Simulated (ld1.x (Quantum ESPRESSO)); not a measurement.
**No: pseudopotential generation (part 2 of 2)**

Continued. System: nobelium (No, Z = 102), core [Xe] 4f14 5d10, reference valence 5f14 6s2 6p6 6d0 7s1.5 7p0 (an ion of charge +0.5), valence charge 24. Method: RRKJ potential, PBE, scalar-relativistic, made with ld1.x (Quantum ESPRESSO) 7.5.

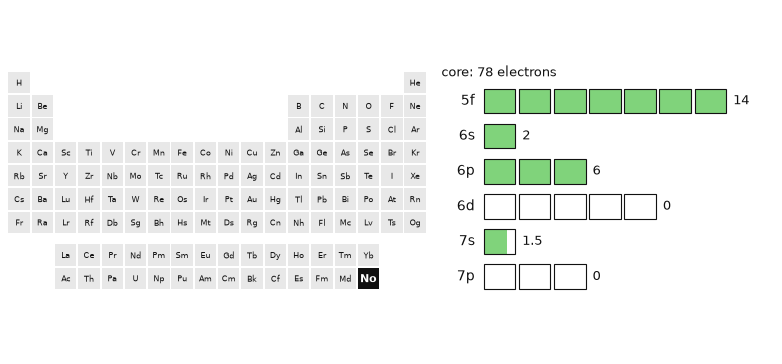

Left, the place of nobelium in the periodic table; right, the valence shells of the reference configuration: a box for each of the 2l + 1 orbitals, shaded by the share of the shell that is filled, with the electron count at the right.

Output of the test run (extracts), continued:
```
     ---------------------- Testing the pseudopotential ----------------------

     No
     scalar relativistic calculation

     atomic number is102.00   valence charge is 24.00
     dft =PBE   lsd =0 sic =0 latt =0  beta=0.20 tr2=1.0E-14
     mesh =1299 r(mesh) =  99.48702 xmin = -7.00 dx = 0.01250

     n l     nl             e AE (Ry)        e PS (Ry)    De AE-PS (Ry)
     4 3     5F   1(14.00)       -0.94099       -0.94200        0.00101
     1 0     6S   1( 2.00)       -5.22372       -5.22490        0.00119
     2 1     6P   1( 6.00)       -2.39935       -2.40048        0.00113
     3 2     6D   1( 0.00)       -0.43978       -0.44020        0.00042
     2 0     7S   1( 1.00)       -0.71975       -0.72385        0.00409
     3 1     7P   1( 0.00)       -0.37899       -0.37899        0.00000

     eps = 4.6E-15  iter = 22

     Etot =  -73184.469915 Ry,  -36592.234958 Ha, -995725.439035 eV
     Etotps =  -404.649599 Ry,    -202.324799 Ha,   -5505.538260 eV
     dEtot_ae =       0.305046 Ry
     dEtot_ps =       0.307064 Ry,   Delta E=      -0.002019 Ry

     Ekin =     309.723003 Ry,     154.861501 Ha,    4213.996127 eV
     Encl =    -804.931739 Ry,    -402.465870 Ha,  -10951.654228 eV
     Ehrt =     376.795534 Ry,     188.397767 Ha,    5126.564399 eV
     Ecxc =     -35.822555 Ry,     -17.911277 Ha,    -487.390684 eV
     Epseu=    -250.413841 Ry,    -125.206920 Ha,   -3407.053873 eV

     ---------------------- End of pseudopotential test ----------------------

     ---------------------- Testing the pseudopotential ----------------------

     No
     scalar relativistic calculation

     atomic number is102.00   valence charge is 24.00
     dft =PBE   lsd =0 sic =0 latt =0  beta=0.20 tr2=1.0E-14
     mesh =1299 r(mesh) =  99.48702 xmin = -7.00 dx = 0.01250

     n l     nl             e AE (Ry)        e PS (Ry)    De AE-PS (Ry)
     4 3     5F   1(14.00)       -1.53817       -1.54164        0.00346
     1 0     6S   1( 2.00)       -5.82529       -5.82929        0.00401
     2 1     6P   1( 6.00)       -2.99536       -2.99906        0.00370
     3 2     6D   1( 0.00)       -0.94815       -0.94884        0.00069
     2 0     7S   1( 0.00)       -1.18769       -1.19431        0.00662  !
     3 1     7P   1( 0.00)       -0.74325       -0.74325        0.00000

     eps = 4.0E-15  iter = 25

     Etot =  -73183.518782 Ry,  -36591.759391 Ha, -995712.498206 eV
     Etotps =  -403.692501 Ry,    -201.846250 Ha,   -5492.516284 eV
     dEtot_ae =       1.256179 Ry
     dEtot_ps =       1.264162 Ry,   Delta E=      -0.007983 Ry

     Ekin =     310.047472 Ry,     155.023736 Ha,    4218.410763 eV
     Encl =    -790.430899 Ry,    -395.215449 Ha,  -10754.360244 eV
     Ehrt =     363.267531 Ry,     181.633765 Ha,    4942.506546 eV
     Ecxc =     -35.471219 Ry,     -17.735610 Ha,    -482.610524 eV
     Epseu=    -251.105386 Ry,    -125.552693 Ha,   -3416.462824 eV

     ---------------------- End of pseudopotential test ----------------------

     ---------------------- Testing the pseudopotential ----------------------

     No
     scalar relativistic calculation

     atomic number is102.00   valence charge is 24.00
     dft =PBE   lsd =0 sic =0 latt =0  beta=0.20 tr2=1.0E-14
     mesh =1299 r(mesh) =  99.48702 xmin = -7.00 dx = 0.01250

     n l     nl             e AE (Ry)        e PS (Ry)    De AE-PS (Ry)
     4 3     5F   1(12.00)       -3.96652       -3.99498        0.02846  !
     1 0     6S   1( 2.00)       -8.14876       -8.15306        0.00430
     2 1     6P   1( 6.00)       -5.11227       -5.11211       -0.00017
     3 2     6D   1( 0.00)       -2.62151       -2.58264       -0.03888  !
     2 0     7S   1( 0.00)       -2.58867       -2.60564        0.01696  !
     3 1     7P   1( 0.00)       -1.88596       -0.63189       -1.25407  !

     eps = 7.9E-15  iter = 15

     Etot =  -73178.081891 Ry,  -36589.040945 Ha, -995638.525536 eV
     Etotps =  -398.234398 Ry,    -199.117199 Ha,   -5418.255004 eV
     dEtot_ae =       6.693070 Ry
     dEtot_ps =       6.722265 Ry,   Delta E=      -0.029195 Ry

     Ekin =     289.952518 Ry,     144.976259 Ha,    3945.004983 eV
     Encl =    -733.496989 Ry,    -366.748495 Ha,   -9979.734941 eV
     Ehrt =     313.267115 Ry,     156.633557 Ha,    4262.216226 eV
     Ecxc =     -32.712279 Ry,     -16.356140 Ha,    -445.073234 eV
     Epseu=    -235.244762 Ry,    -117.622381 Ha,   -3200.668038 eV

     ---------------------- End of pseudopotential test ----------------------

     ---------------------- Testing the pseudopotential ----------------------

     No
     scalar relativistic calculation

     atomic number is102.00   valence charge is 24.00
     dft =PBE   lsd =0 sic =0 latt =0  beta=0.20 tr2=1.0E-14
     mesh =1299 r(mesh) =  99.48702 xmin = -7.00 dx = 0.01250

     n l     nl             e AE (Ry)        e PS (Ry)    De AE-PS (Ry)
     4 3     5F   1(13.00)       -1.31229       -1.33422        0.02193  !
     1 0     6S   1( 2.00)       -5.55062       -5.55958        0.00896  !
     2 1     6P   1( 6.00)       -2.64958       -2.65479        0.00521  !
     3 2     6D   1( 1.00)       -0.54620       -0.54259       -0.00361
     2 0     7S   1( 1.00)       -0.79389       -0.80146        0.00758  !
     3 1     7P   1( 0.00)       -0.41586       -0.41586        0.00000

     eps = 6.3E-15  iter = 23

     Etot =  -73183.832663 Ry,  -36591.916332 Ha, -995716.768779 eV
     Etotps =  -404.004679 Ry,    -202.002339 Ha,   -5496.763676 eV
     dEtot_ae =       0.942298 Ry
     dEtot_ps =       0.951984 Ry,   Delta E=      -0.009687 Ry

     Ekin =     301.403199 Ry,     150.701600 Ha,    4100.799435 eV
     Encl =    -796.550242 Ry,    -398.275121 Ha,  -10837.618154 eV
     Ehrt =     368.965092 Ry,     184.482546 Ha,    5020.025816 eV
     Ecxc =     -35.135918 Ry,     -17.567959 Ha,    -478.048524 eV
     Epseu=    -242.686809 Ry,    -121.343405 Ha,   -3301.922249 eV

     ---------------------- End of pseudopotential test ----------------------

     ---------------------- Testing the pseudopotential ----------------------

     No
     scalar relativistic calculation

     atomic number is102.00   valence charge is 24.00
     dft =PBE   lsd =0 sic =0 latt =0  beta=0.20 tr2=1.0E-14
     mesh =1299 r(mesh) =  99.48702 xmin = -7.00 dx = 0.01250

     n l     nl             e AE (Ry)        e PS (Ry)    De AE-PS (Ry)
     4 3     5F   1(14.00)       -1.26719       -1.26194       -0.00526  !
     1 0     6S   1( 2.00)       -5.55316       -5.55325        0.00009
     2 1     6P   1( 5.00)       -2.68431       -2.68484        0.00053
     3 2     6D   1( 0.00)       -0.59069       -0.58646       -0.00422
     2 0     7S   1( 2.00)       -0.83036       -0.83453        0.00417
     3 1     7P   1( 0.00)       -0.43548       -0.43548        0.00000

     eps = 8.8E-15  iter = 19

     Etot =  -73182.707074 Ry,  -36591.353537 Ha, -995701.454363 eV
     Etotps =  -402.885614 Ry,    -201.442807 Ha,   -5481.538022 eV
     dEtot_ae =       2.067886 Ry
     dEtot_ps =       2.071049 Ry,   Delta E=      -0.003163 Ry

     Ekin =     312.677045 Ry,     156.338522 Ha,    4254.187916 eV
     Encl =    -795.825480 Ry,    -397.912740 Ha,  -10827.757258 eV
     Ehrt =     369.758466 Ry,     184.879233 Ha,    5030.820217 eV
     Ecxc =     -35.292038 Ry,     -17.646019 Ha,    -480.172638 eV
     Epseu=    -254.203606 Ry,    -127.101803 Ha,   -3458.616258 eV

     ---------------------- End of pseudopotential test ----------------------

     ---------------------- Testing the pseudopotential ----------------------

     No
     scalar relativistic calculation

     atomic number is102.00   valence charge is 24.00
     dft =PBE   lsd =0 sic =0 latt =0  beta=0.20 tr2=1.0E-14
     mesh =1299 r(mesh) =  99.48702 xmin = -7.00 dx = 0.01250

     n l     nl             e AE (Ry)        e PS (Ry)    De AE-PS (Ry)
     4 3     5F   1(13.00)       -2.69602       -2.70958        0.01356  !
     1 0     6S   1( 2.00)       -6.94164       -6.94500        0.00337
     2 1     6P   1( 6.00)       -4.01448       -4.01579        0.00131
     3 2     6D   1( 0.00)       -1.73706       -1.72264       -0.01442  !
     2 0     7S   1( 0.00)       -1.85494       -1.86539        0.01045  !
     3 1     7P   1( 0.00)       -1.27734       -0.39414       -0.88320  !

     eps = 5.7E-16  iter = 18

     Etot =  -73181.408509 Ry,  -36590.704255 Ha, -995683.786483 eV
     Etotps =  -401.577862 Ry,    -200.788931 Ha,   -5463.745155 eV
     dEtot_ae =       3.366452 Ry
     dEtot_ps =       3.378801 Ry,   Delta E=      -0.012349 Ry

     Ekin =     301.081018 Ry,     150.540509 Ha,    4096.415932 eV
     Encl =    -763.068171 Ry,    -381.534085 Ha,  -10382.071366 eV
     Ehrt =     338.775692 Ry,     169.387846 Ha,    4609.278108 eV
     Ecxc =     -34.175915 Ry,     -17.087958 Ha,    -464.987015 eV
     Epseu=    -244.190486 Ry,    -122.095243 Ha,   -3322.380815 eV

     ---------------------- End of pseudopotential test ----------------------
```

Summary:

- outcome: generated; ld1.x warns of wrong node counts
- cutoffs needed: 230 Ry and over 300 Ry (the cutoffs, on a coarse ladder, from which the occupation-weighted sum of valence levels, in a spherical-Bessel basis at the reference potential, stays within 10 and 1 mRy of its value at 400 Ry); ghost states and empty shells don't enter this sum
- ghost test: no ghost state below the valence levels in the s, d, f, p channels (spherical-Bessel basis up to 400 Ry, 20 bohr box)
- largest excitation error: -397 meV (all-electron minus pseudo) for 5f12 6s2 6p6 6d0 7s0 7p0, out of 7 test configurations
- range over which the phases arctan(r u′/u) at the test radius agree within 0.05 rad (a looser test near the poles than one of phase shifts): s: up to about 1.7 Ry; p: up to about 3.1 Ry; d: up to about 1.1 Ry; f: up to about 3.4 Ry
- hardware: 1 CPU thread, shared host
- wall time: 2.2 s

Remarks:

An excitation error of 397 meV in its own tests makes this a poorly transferable potential. ld1.x warns that it found 0 nodes in place of 1 for the p state with pseudo n = 3. It picks states by counting nodes, so it can end on another state than the one meant.
